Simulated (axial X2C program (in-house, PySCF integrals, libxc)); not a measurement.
**Run report: SgN⁺, relativistic diatomic calculation**

SgN⁺, single determinant with Ω = 1. Computed at this level: PBE0, two-component X2C with atomic mean-field Coulomb and Gaunt terms, Sg dyall-cv3z, N dyall-av3z (cores contracted) (axial X2C program (in-house, PySCF integrals, libxc)).

### Input file
```
{"zs": [106, 7], "q": 1, "bas": ["dyall-cv3z", "dyall-av3z"], "levels": ["PBE0", "HF", "r2SCAN0"], "cc": true, "r0": 1.88, "thr": -1.0, "nmax": 90, "npts": 10, "nst": 2, "ntry": 6}
```

The line is the task of a batch: nuclear charges, charge, bases, the levels to run, a first guess of the distance and further settings. This report covers PBE0 with spin-orbit coupling. The log is that of the reference distance 1.713 Å, started from orbitals converged before.

Hardware: 1 thread of Arm Neoverse V2, 24 GiB of memory available, shared host.

Launched within a batch (the task file carries these settings):
```bash
python <driver script> task.json out
```

### Log
```
two-component X2C + atomic mean field  PBE0
basis functions 279  fitting functions 1231  grid points 5076
iter        total energy     max residual
   1     -40721.286088366     7.16e-06
   2     -40721.286088368     1.28e-05
converged
one-electron -55300.00217764  Coulomb 15050.15021133  exact exchange -159.18893184  xc functional -490.48912224  nuclear repulsion 229.21744921  atomic mean-field constant -50.97351720
```

### The points of the curve

| R (Å) | E (hartree) | dipole (D; origin at the first atom, positive when the second is positive) | highest filled (eV) | lowest empty (eV) |
| --- | --- | --- | --- | --- |
| 1.610 | −40721.273586 | −3.15 | −14.30 | −11.06 |
| 1.662 | −40721.283644 | −3.24 | −14.34 | −11.07 |
| 1.713 | −40721.286088 | −3.29 | −14.37 | −11.07 |
| 1.773 | −40721.281755 | −3.29 | −14.38 | −11.06 |
| 1.833 | −40721.272049 | −3.24 | −14.39 | −11.02 |

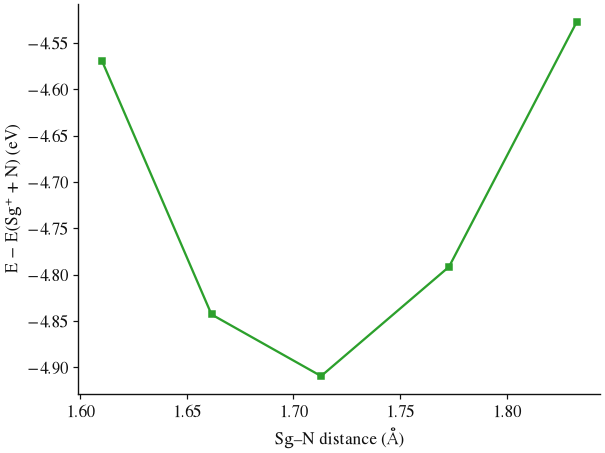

**Figure 1.** Energy at 5 bond lengths, for one set of occupations held fixed; the line joins the points. A polynomial of degree 3 through 5 points gives rₑ = 1.707 Å, ωₑ = 1114 cm⁻¹ and Bₑ = 0.4349 cm⁻¹. The minimum lies 4.91 eV below Sg⁺ + N, each computed as one determinant at the same level.

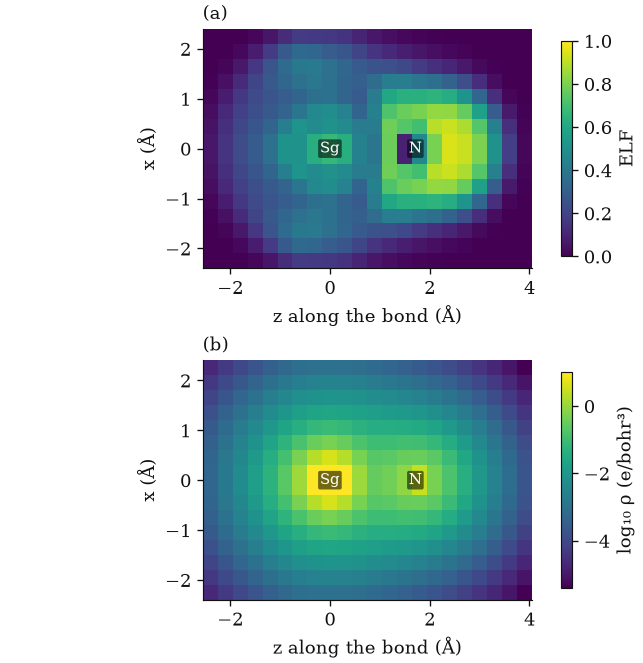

**Figure 2.** (a) electron localisation function; (b) electron density on a logarithmic scale, in a plane that holds the axis, at 1.71 Å, on points 0.3 Å apart (one half computed, the other mirrored); the structure near the nuclei is finer than these points.

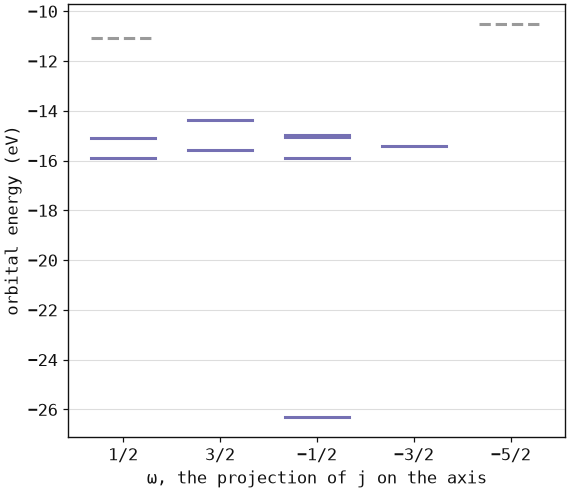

**Figure 3.** Orbital energies near the frontier at 1.71 Å, filled (solid) and empty (dashed). The highest filled spinor (3/2; 88 % Sg d, 8 % N p) lies at −14.37 eV, the lowest empty one (1/2; 51 % Sg s, 24 % Sg d) at −11.07 eV.

### Key numbers

- outcome: converged
- bond length rₑ: 1.707 Å
- ωₑ: 1114 cm⁻¹
- energy at the minimum: −40721.28612 hartree
- depth below the fragments: 4.91 eV
- wall time: 9 s

### Remarks

To bear in mind: 5 of the 10 points asked for were kept.
